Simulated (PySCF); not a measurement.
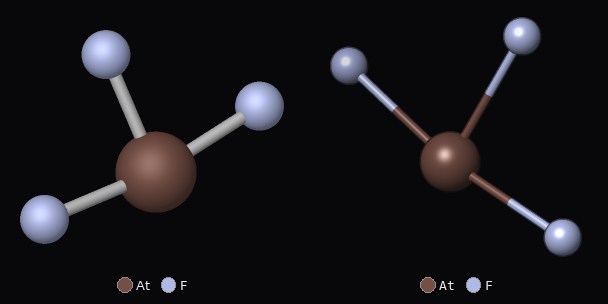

The picture comes from a calculation with PySCF.

Two views of one molecule.

> Count the atoms of each element.

AtF₃, 4 atoms: 1 astatine and 3 fluorine.

> Count the bonded pairs by element.

3 At–F. Sticks follow a distance rule.

Timing: the PySCF run behind this (4 atoms in its input) took 40 s (wall time) on 4 threads (processor not recorded).
